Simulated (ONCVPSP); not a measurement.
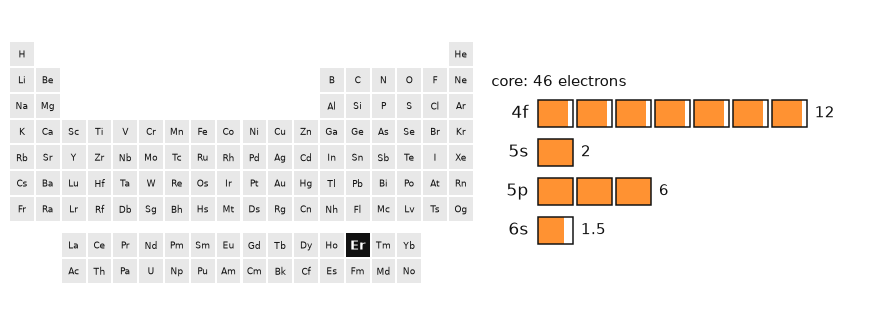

Fig. 1: Left, the place of erbium in the periodic table; right, the valence shells of the reference configuration: a box for each of the 2l + 1 orbitals, shaded by the share of the shell that is filled, with the electron count at the right.

Run report: Er, pseudopotential generation

System: erbium (Er, Z = 68), core [Kr] 4d10, reference valence 4f12 5s2 5p6 6s1.5 (an ion of charge +0.5), valence charge 22.
Method: ONCV potential, PBE, scalar-relativistic, made with ONCVPSP 4.0.1.

### Input file
```
# ATOM AND REFERENCE CONFIGURATION
# atsym  z   nc   nv     iexc    psfile
  Er 68.00    9    4        4      upf
#
#   n    l    f
    1    0    2.00
    2    0    2.00
    2    1    6.00
    3    0    2.00
    3    1    6.00
    3    2   10.00
    4    0    2.00
    4    1    6.00
    4    2   10.00
    4    3   12.00
    5    0    2.00
    5    1    6.00
    6    0    1.50
#
# PSEUDOPOTENTIAL AND OPTIMIZATION
# lmax
    3
#
#   l,   rc,      ep,       ncon, nbas, qcut
    0    1.85    0.00    3    7    7.80
    1    2.00    0.00    3    7    7.30
    2    1.85    0.29    4    8    4.90
    3    1.15    0.00    4    9   16.50
#
# LOCAL POTENTIAL
# lloc, lpopt,  rc(5),   dvloc0
    4    5    1.00    0.00
#
# VANDERBILT-KLEINMAN-BYLANDER PROJECTORs
# l, nproj, debl
    0    2    2.40
    1    2    1.50
    2    2    3.30
    3    2    2.50
#
# MODEL CORE CHARGE
# icmod, fcfact, rcfact
    0    0.00    0.00
#
# LOG DERIVATIVE ANALYSIS
# epsh1, epsh2, depsh
   -4.00    5.00    0.02
#
# OUTPUT GRID
# rlmax, drl
    6.00    0.01
#
# TEST CONFIGURATIONS
# ncnf
    4
# nvcnf
#   n    l    f
    4
    4    3   12.00
    5    0    2.00
    5    1    6.00
    6    0    2.00
#
    4
    4    3   12.00
    5    0    2.00
    5    1    6.00
    6    0    1.00
#
    4
    4    3   12.00
    5    0    2.00
    5    1    6.00
    6    0    0.00
#
    5
    4    3   12.00
    5    0    2.00
    5    1    6.00
    6    0    0.00
    5    2    1.00
#
```

Command:
```bash
oncvpsp.x < Er.dat > Er.out
```

### Log (extracts)
```
ONCVPSP  (Optimized Norm-Conservinng Vanderbilt PSeudopotential)
scalar-relativistic version 4.0.1

#   n    l    f        energy (Ha)
    1    0    2.00    -2.1086853E+03
    2    0    2.00    -3.5434280E+02
    2    1    6.00    -3.1338595E+02
    3    0    2.00    -7.9483055E+01
    3    1    6.00    -6.7026669E+01
    3    2   10.00    -5.1446966E+01
    4    0    2.00    -1.5770113E+01
    4    1    6.00    -1.1674555E+01
    4    2   10.00    -6.1913736E+00
    4    3   12.00    -2.3040288E-01
    5    0    2.00    -2.0222111E+00
    5    1    6.00    -1.0858048E+00
    6    0    1.50    -2.3357184E-01

Reference configufation results
  iterations    36
  all-electron total energy (Ha)   -1.30862758D+04

Begin loop to  construct optimized pseudo wave functions
and semi-local pseudopoentials for all angular momenta

Calculating optimized projector #   1

 for l=   0

    Fraction of norm inside rc  0.911408
    Optimizing pswf for qcut=   7.80 a_B^-1,  ecut=  30.44 Ha
    Residual kinetic energy error=  1.34D-07 Ha

    Energy error per electron        Cutoff
         Ha          eV             Ha
         0.01000     0.27211       14.79
         0.00100     0.02721       19.13
         0.00010     0.00272       22.74
         0.00001     0.00027       25.54

Calculating optimized projector #   2

 for l=   0

    Fraction of norm inside rc  0.043903
    Optimizing pswf for qcut=   7.80 a_B^-1,  ecut=  30.44 Ha
    Residual kinetic energy error=  2.33D-08 Ha

    Energy error per electron        Cutoff
         Ha          eV             Ha
         0.01000     0.27211       10.62
         0.00100     0.02721       16.16
         0.00010     0.00272       20.47
         0.00001     0.00027       23.92

   Wellstate for l =  1  n =  6
     eigenvalue =   0.4142
     asymptotic potential =   0.9142
     half-point radius =  3.1688

Calculating optimized projector #   1

 for l=   1

    Fraction of norm inside rc  0.838886
    Optimizing pswf for qcut=   7.30 a_B^-1,  ecut=  26.66 Ha
    Residual kinetic energy error=  1.55D-07 Ha

    Energy error per electron        Cutoff
         Ha          eV             Ha
         0.01000     0.27211        6.03
         0.00100     0.02721       14.49
         0.00010     0.00272       18.80
         0.00001     0.00027       21.86

Calculating optimized projector #   2

 for l=   1

    Fraction of norm inside rc  0.135692
    Optimizing pswf for qcut=   7.30 a_B^-1,  ecut=  26.66 Ha
    Residual kinetic energy error=  1.57D-07 Ha

    Energy error per electron        Cutoff
         Ha          eV             Ha
         0.01000     0.27211        5.76
         0.00100     0.02721       15.18
         0.00010     0.00272       19.62
         0.00001     0.00027       22.60

WARNING wellstate: moderately localized bound state found for n= 5 l=  2
WARNING scattering state with energy  0.05000000
WARNING will be used for the first projector

   Wellstate for l =  2  n =  6
     eigenvalue =   0.0500
     asymptotic potential =   0.5500
     half-point radius = 14.1669

   Wellstate for l =  2  n =  7
     eigenvalue =   3.3500
     asymptotic potential =   3.8500
     half-point radius =  3.1994

Calculating optimized projector #   1

 for l=   2

    Fraction of norm inside rc  0.075418
    Optimizing pswf for qcut=   4.91 a_B^-1,  ecut=  12.04 Ha
    Residual kinetic energy error=  2.08D-05 Ha

    Energy error per electron        Cutoff
         Ha          eV             Ha
         0.01000     0.27211        5.24
         0.00100     0.02721        8.16
         0.00010     0.00272       10.57
         0.00001     0.00027       13.22

Calculating optimized projector #   2

 for l=   2

    Fraction of norm inside rc  0.117851
    Optimizing pswf for qcut=   4.91 a_B^-1,  ecut=  12.04 Ha
    Residual kinetic energy error=  5.67D-04 Ha

    Energy error per electron        Cutoff
         Ha          eV             Ha
         0.01000     0.27211        9.48
         0.00100     0.02721       11.57
         0.00010     0.00272       16.50
         0.00001     0.00027       34.00

   Wellstate for l =  3  n =  6
     eigenvalue =   2.2696
     asymptotic potential =   2.7696
     half-point radius =  3.3930

Calculating optimized projector #   1

 for l=   3

    Fraction of norm inside rc  0.812826
    Optimizing pswf for qcut=  16.51 a_B^-1,  ecut= 136.25 Ha
    Residual kinetic energy error=  3.57D-05 Ha

    Energy error per electron        Cutoff
         Ha          eV             Ha
         0.01000     0.27211       95.38
         0.00100     0.02721      108.82
         0.00010     0.00272      122.35

Calculating optimized projector #   2

 for l=   3

    Fraction of norm inside rc  0.045991
    Optimizing pswf for qcut=  16.51 a_B^-1,  ecut= 136.25 Ha
    Residual kinetic energy error=  7.55D-07 Ha

    Energy error per electron        Cutoff
         Ha          eV             Ha
         0.01000     0.27211       85.87
         0.00100     0.02721      103.00
         0.00010     0.00272      116.17
         0.00001     0.00027      126.23

Construct Vanderbilt / Kleinmman-Bylander projectors

B matrix Hermiticity error, ll=   0
   1   2    1.6385E-04

  Orthonormal projector coefficients  1.5604E+01  1.2896E+00

B matrix Hermiticity error, ll=   1
   1   2    1.9048E-04

  Orthonormal projector coefficients  1.1387E+01  1.0163E+00

B matrix Hermiticity error, ll=   2
   1   2    1.2433E-04

  Orthonormal projector coefficients  7.9269E+00  7.2567E-01

B matrix Hermiticity error, ll=   3
   1   2   -4.8622E-04

  Orthonormal projector coefficients -2.2463E+01 -6.6758E+00

Pseudoatom total energy -186.837506

Diagnostic tests using Vanderbilt-Kleinman-Bylander pseudopotentials
  1 or more projectors used as specified by nproj input data

   l    rcore       rmatch      e in        delta e   norm test  slope test

   0   1.8520939   1.9083275  -2.0222111   0.0000018   1.0001635   1.0001624
   0   1.8520939   1.9083275  -0.2335718   0.0000030   1.0000425   1.0000300

   1   2.0018741   2.0626553  -1.0858048  -0.0000012   1.0001002   1.0001082
   1   2.0018741   2.0626553   0.4141952   0.0000131   1.0002697   1.0002697

   2   1.8520939   1.9083275   0.0500000   0.0000054   1.0000963   1.0000963
   2   1.8520939   1.9083275   3.3500000   0.0000535   1.0003537   1.0003537

   3   1.1545760   1.1896314  -0.2304029   0.0000068   1.0003390   1.0003144
   3   1.1545760   1.1896314   2.2695971   0.0000909   1.0005647   1.0005647

 Testing for bound ghosts
   n   l    E NL Schr. Eq   E Basis Diag.   E Cutoff

       0                       -4.614192     55.35  WARNING - GHOST(-)
   1   0       -2.022209       -2.022200     55.35
   2   0       -0.233569       -0.170595     55.35

   2   1       -1.085806       -1.085784     55.71

   3   2       -0.133526       -0.104939    100.16

   4   3       -0.230396       -0.225900    370.40

 Testing for highly-localized positive-energy ghosts
       l    <radius>/rc     E Basis Diag.   E Cutoff

       1        0.503493        4.345831     55.71  WARNING - GHOST(+)

Test configuration 0

   n   l     f        eae           eps        diff
   1   0  2.0000-2108.68533716
   2   0  2.0000 -354.34279852
   2   1  6.0000 -313.38594699
   3   0  2.0000  -79.48305463
   3   1  6.0000  -67.02666908
   3   2 10.0000  -51.44696578
   4   0  2.0000  -15.77011311
   4   1  6.0000  -11.67455530
   4   2 10.0000   -6.19137365
   4   3 12.0000   -0.23040288   -0.23039610    6.78D-06
   5   0  2.0000   -2.02221112   -2.02220927    1.85D-06
   5   1  6.0000   -1.08580479   -1.08580597   -1.17D-06
   6   0  1.5000   -0.23357184   -0.23356881    3.02D-06

    Total energies and differences
      AE_ref= -1.30862758D+04  AE_tst= -1.30862758D+04  dif=  0.00D+00
      PS_ref= -1.86837506D+02  PS_tst= -1.86837506D+02  dif= -4.62D-10
      PSP excitation error=  4.62D-10

Test configuration 1

   n   l     f        eae           eps        diff
   1   0  2.0000-2108.56997619
   2   0  2.0000 -354.22780503
   2   1  6.0000 -313.27089243
   3   0  2.0000  -79.36861949
   3   1  6.0000  -66.91222212
   3   2 10.0000  -51.33246577
   4   0  2.0000  -15.65544984
   4   1  6.0000  -11.55980146
   4   2 10.0000   -6.07649350
   4   3 12.0000   -0.11525825   -0.11527700   -1.87D-05
   5   0  2.0000   -1.90586348   -1.90595175   -8.83D-05
   5   1  6.0000   -0.96958197   -0.96966008   -7.81D-05
   6   0  2.0000   -0.14079523   -0.14081314   -1.79D-05

    Total energies and differences
      AE_ref= -1.30862758D+04  AE_tst= -1.30863697D+04  dif= -9.39D-02
      PS_ref= -1.86837506D+02  PS_tst= -1.86930800D+02  dif= -9.33D-02
      PSP excitation error= -5.77D-04

Test configuration 2

   n   l     f        eae           eps        diff
   1   0  2.0000-2108.81267531
   2   0  2.0000 -354.46951302
   2   1  6.0000 -313.51273759
   3   0  2.0000  -79.60899947
   3   1  6.0000  -67.15262835
   3   2 10.0000  -51.57299506
   4   0  2.0000  -15.89635261
   4   1  6.0000  -11.80091098
   4   2 10.0000   -6.31788778
   4   3 12.0000   -0.35717250   -0.35719584   -2.33D-05
   5   0  2.0000   -2.15041542   -2.15034492    7.05D-05
   5   1  6.0000   -1.21359491   -1.21353929    5.56D-05
   6   0  1.0000   -0.33288333   -0.33286610    1.72D-05

    Total energies and differences
      AE_ref= -1.30862758D+04  AE_tst= -1.30861342D+04  dif=  1.42D-01
      PS_ref= -1.86837506D+02  PS_tst= -1.86696150D+02  dif=  1.41D-01
      PSP excitation error=  2.59D-04

Test configuration 3

   n   l     f        eae           eps        diff
   1   0  2.0000-2109.09845160
   2   0  2.0000 -354.75338343
   2   1  6.0000 -313.79680787
   3   0  2.0000  -79.89071923
   3   1  6.0000  -67.43438579
   3   2 10.0000  -51.85494456
   4   0  2.0000  -16.17887930
   4   1  6.0000  -12.08374539
   4   2 10.0000   -6.60113079
   4   3 12.0000   -0.64079225   -0.64094190   -1.50D-04
   5   0  2.0000   -2.43733298   -2.43710232    2.31D-04
   5   1  6.0000   -1.49837170   -1.49818312    1.89D-04

    Total energies and differences
      AE_ref= -1.30862758D+04  AE_tst= -1.30856947D+04  dif=  5.81D-01
      PS_ref= -1.86837506D+02  PS_tst= -1.86256702D+02  dif=  5.81D-01
      PSP excitation error=  3.19D-04

Test configuration 4

   n   l     f        eae           eps        diff
   1   0  2.0000-2108.76059968
   2   0  2.0000 -354.41511397
   2   1  6.0000 -313.45835765
   3   0  2.0000  -79.55609381
   3   1  6.0000  -67.09970579
   3   2 10.0000  -51.51975589
   4   0  2.0000  -15.84262524
   4   1  6.0000  -11.74682169
   4   2 10.0000   -6.26309101
   4   3 12.0000   -0.30137050   -0.30227293   -9.02D-04
   5   0  2.0000   -2.09048731   -2.09039112    9.62D-05
   5   1  6.0000   -1.15730771   -1.15711107    1.97D-04
   5   2  1.0000   -0.21010245   -0.20992214    1.80D-04

    Total energies and differences
      AE_ref= -1.30862758D+04  AE_tst= -1.30860412D+04  dif=  2.35D-01
      PS_ref= -1.86837506D+02  PS_tst= -1.86602680D+02  dif=  2.35D-01
      PSP excitation error= -1.95D-04
```

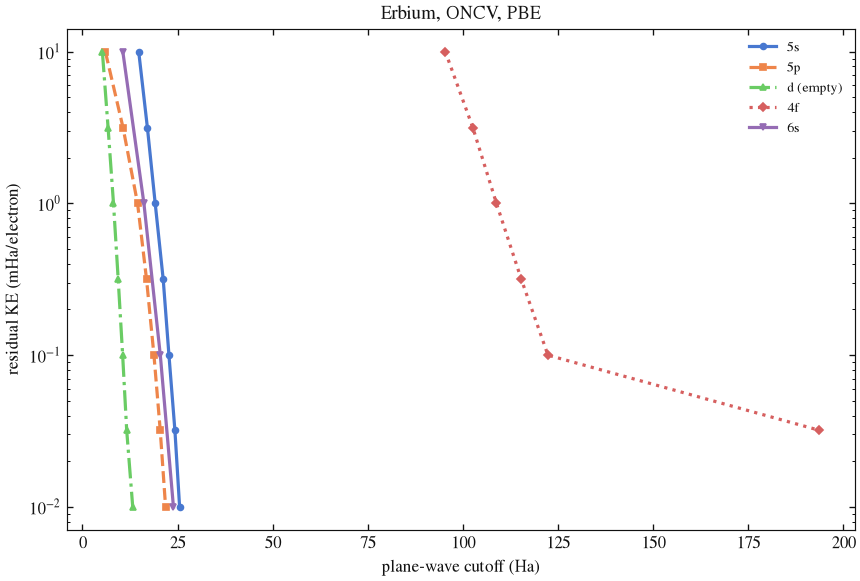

Fig. 2: Residual kinetic energy of the pseudo-waves (the first of each channel, and further valence shells) beyond the plane-wave cutoff, as the generator prints it.

- Hardest wave at 1 mHa per electron: 4f, with rc = 1.15 bohr and qcut = 16.5 1/bohr. The optimisation minimises, but can't always remove, the kinetic energy above qcut²/2 = 136.1 Ha, and a larger rc would as a rule soften the wave at some cost in transferability.
- Cutoffs for the occupied states: 109 Ha for 1 mHa and 122 Ha for 0.1 mHa per electron. The first is set by 4f.
- Cutoffs for 1 mHa per electron: 4f: 109 Ha; 5s: 19 Ha; 6s: 16 Ha; 5p: 14 Ha; d (empty): 8.2 Ha. The potential isn't sound: its ghost test gives GHOST(-) flagged for s at -125.6 eV; GHOST(+) flagged for p at 118.3 eV.

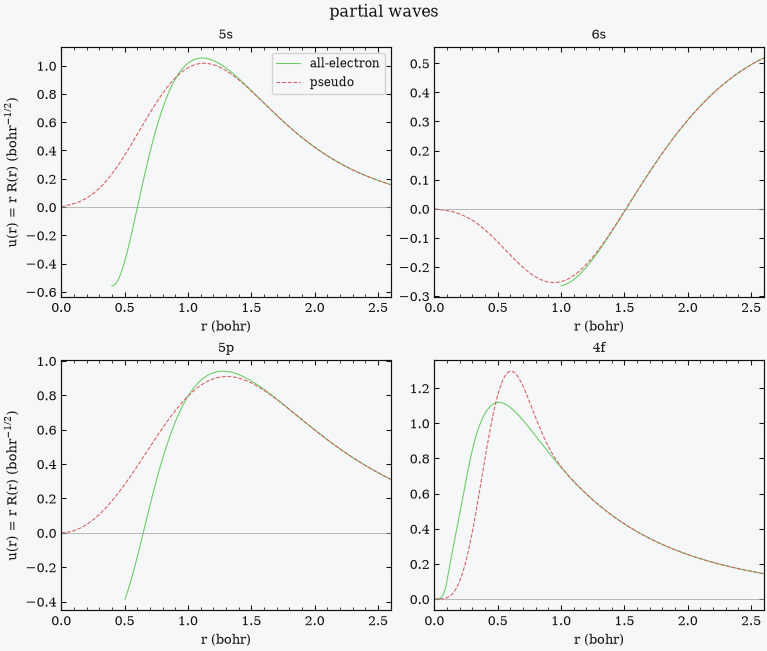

Fig. 3: Pseudo-waves (dashed) against the all-electron radial functions (solid). The innermost oscillations of some all-electron curves aren't drawn. Reference configuration 4f12 5s2 5p6 6s1.5.

- Matching radii: 5s at 1.85 bohr; 6s at 1.85 bohr; 5p at 2.00 bohr; 4f at 1.15 bohr. The curves merge smoothly, so the plot gives these only roughly.
- Nodes of the pseudo-waves: 5s has no node; 6s has a node at about 1.5 bohr; 5p has no node; 4f has no node. A node in 6s is expected, since a lower shell of the same l is also in the valence and the two must stay orthogonal.
- Cutoffs needed: 109 Ha (loose) and 122 Ha (tight), as the cutoffs at which the residual kinetic energy of the hardest occupied pseudo-wave falls to 1 and 0.1 mHa per electron.

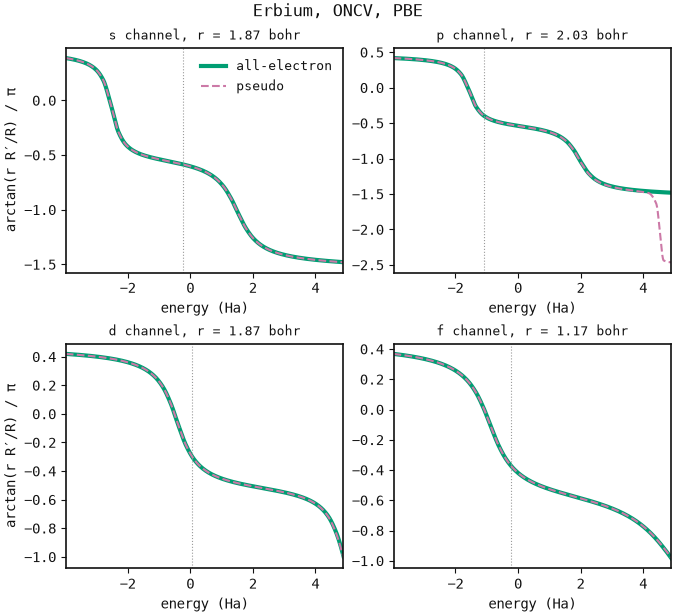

Fig. 4: Unwrapped phase arctan(r R′/R) in units of π against energy, all-electron (solid) and pseudo (dashed); the pseudo phase is matched to the all-electron one at the reference energy. Here R(r) is the radial function. A near-vertical step is a level narrower than the spacing of the points behind the curves. The dotted line marks the reference energy of the channel.

- First channel to depart above its reference energy: the p channel: its phase error passes 0.05 rad 5.1 Ha above its reference energy, while s stays within 0.05 rad to the top of the range.
- Range over which the phases agree within 0.05 rad: s: over the whole range drawn; p: up to about 4.0 Ha; d: over the whole range drawn; f: over the whole range drawn.
- Ghost states: Going away from the reference energies, the phases part by more than π/2 in: p at about 4.5 Ha (above its reference energy, pseudo phase lower, at the flagged ghost). Such a step is either a state that only one of the two atoms has or an ordinary level shifted in energy. The separate test gives: GHOST(-) flagged for s at -125.6 eV; GHOST(+) flagged for p at 118.3 eV. The bound ghosts lie below the range of the plot.

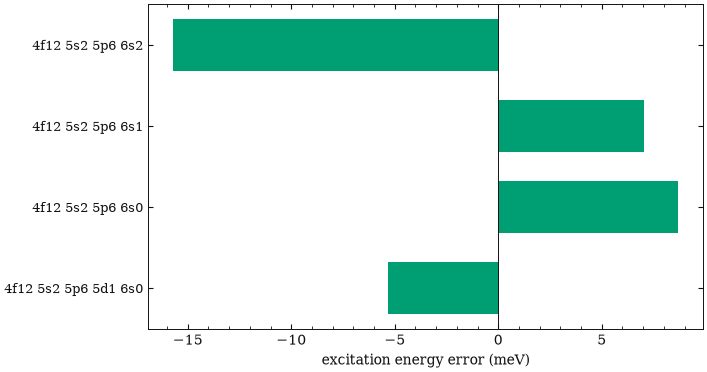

Fig. 5: Errors, all-electron minus pseudo, of the energies of valence configurations relative to the unpolarised reference 4f12 5s2 5p6 6s1.5.

- Worst configuration: 4f12 5s2 5p6 6s2 (neutral): the error is -16 meV on an all-electron energy of -2.55 eV relative to the reference, or 0.61 %.
- Configurations within 10 meV and within 50 meV: 3 and 4 of 4.
- Errors in meV: 4f12 5s2 5p6 6s2: -16; 4f12 5s2 5p6 6s1: +7.0; 4f12 5s2 5p6 6s0: +8.7; 4f12 5s2 5p6 5d1 6s0: -5.3.

### Summary

- outcome: generated, with a ghost state
- cutoffs needed: 109 Ha and 122 Ha (the cutoffs at which the residual kinetic energy of the hardest occupied pseudo-wave falls to 1 and 0.1 mHa per electron)
- ghost test: GHOST(-) flagged for s at -125.6 eV; GHOST(+) flagged for p at 118.3 eV
- largest excitation error: -16 meV (all-electron minus pseudo) for 4f12 5s2 5p6 6s2, out of 4 test configurations
- range over which the phases arctan(r R′/R) at the test radius agree within 0.05 rad (a looser test near the poles than one of phase shifts): s: over the whole range computed; p: up to about 4.0 Ha; d: over the whole range computed; f: over the whole range computed
- hardware: 1 CPU thread, shared host
- wall time: 5 s

### Notes

The potential has a bound ghost state, so it can't be used as it stands. Warnings of the program, in the generation or the tests: wellstate: moderately localized bound state found for n= 5 l= 2.
